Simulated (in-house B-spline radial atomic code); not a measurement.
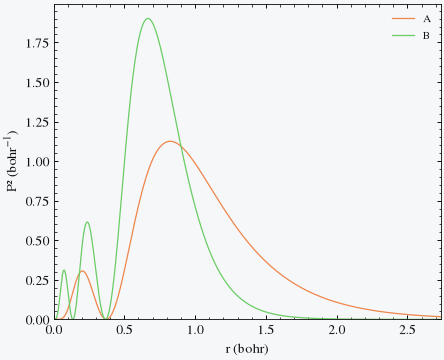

The Fm²⁺ ion in the configuration [Xe] 4f14 5d9 5f12 6s2 6p6 8s1 (open shells shared over both j by 2j + 1). All numbers are computed, not measured: Dirac-Hartree-Fock, average of configuration, Fermi nucleus, basis-set limit (an in-house B-spline radial code).

The plot shows the radial probability densities P² (large components) of 5d3/2 and 5f7/2.

### Which curve belongs to which orbital?

A is 5f7/2; B is 5d3/2. 5d3/2: outer maximum at 0.665 bohr, ⟨r⟩ = 0.729 bohr, 2 nodes, eigenvalue −194.9 eV; 5f7/2: outer maximum at 0.824 bohr, ⟨r⟩ = 1.05 bohr, 1 node, eigenvalue −37.6 eV.

Timing: the run behind this took 3.3 s (wall time) on one thread (processor not recorded).
